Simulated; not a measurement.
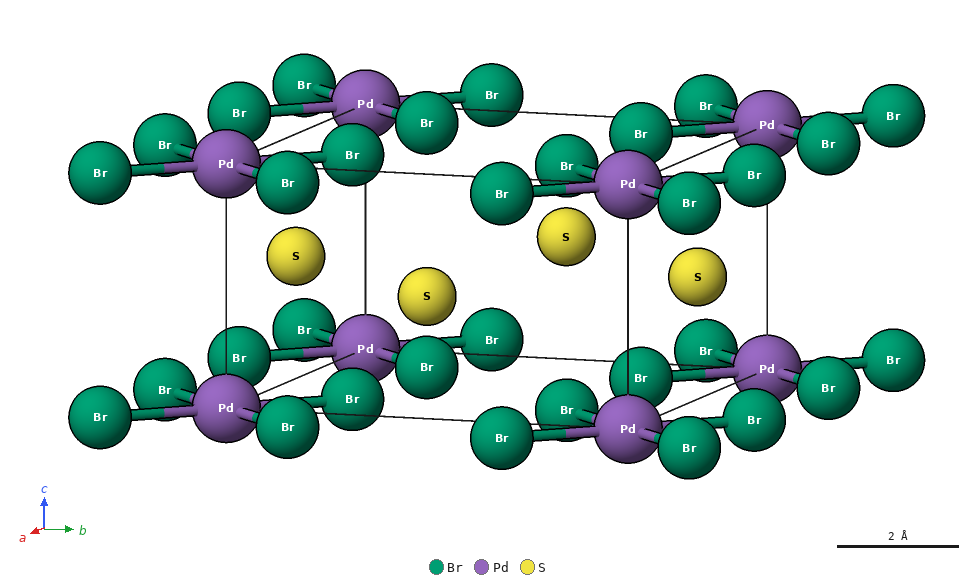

This ball-and-stick model is shown slightly off an axis. The edges of the simulation cell are marked. A few atoms beyond the faces are included.

```yaml
crystal:
  lattice:
    - [7.08238, 0.00000, 0.00000]
    - [0.00000, 7.08238, 0.00000]
    - [0.00000, 0.00000, 4.11904]
  atoms:
    - { symbol: Br, position: [0.23323, 0.23323, 0.00000] }
    - { symbol: Br, position: [0.76677, 0.23323, 0.00000] }
    - { symbol: Br, position: [0.76677, 0.76677, 0.00000] }
    - { symbol: Br, position: [0.23323, 0.76677, 0.00000] }
    - { symbol: Pd, position: [0.00000, 0.00000, 0.00000] }
    - { symbol: S, position: [0.50000, 0.00000, 0.50000] }
    - { symbol: S, position: [0.00000, 0.50000, 0.50000] }
```

Run with DFT, PAW plane waves, PBE, spin-orbit and these settings: plane waves up to 420 eV, a 3×3×5 mesh of k-points, Fermi-Dirac smearing of 0.021 eV, spinor wavefunctions. The state is ferromagnetic.

### List the Bader charges.

Pd +0.45 e; S -0.05 e; Br -0.09 e.

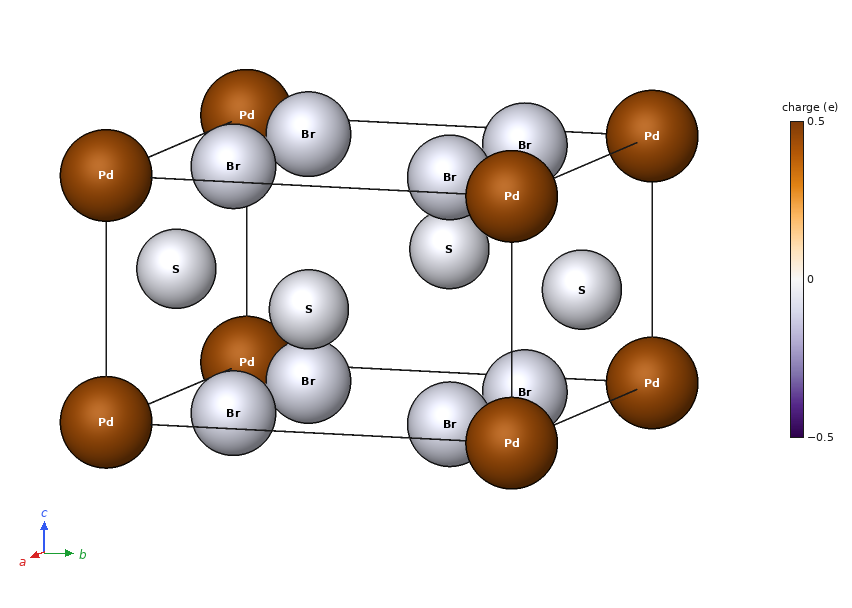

The atoms coloured by those charges.

The structure is a generated cell, made by putting these elements into a known structure type (the compound may or may not exist in this form); no relaxation was done. It went into a calculation with the program.

At this level of theory the cell isn't at rest (force components up to 0.8 eV/Å), so its distances can differ from those at equilibrium, the more so the softer the solid, and its magnetic state may change on relaxation.

Time and hardware: the run behind this (7 atoms in its input) took 50 s of wall time on 4 threads (processor not recorded). The program was a development build.
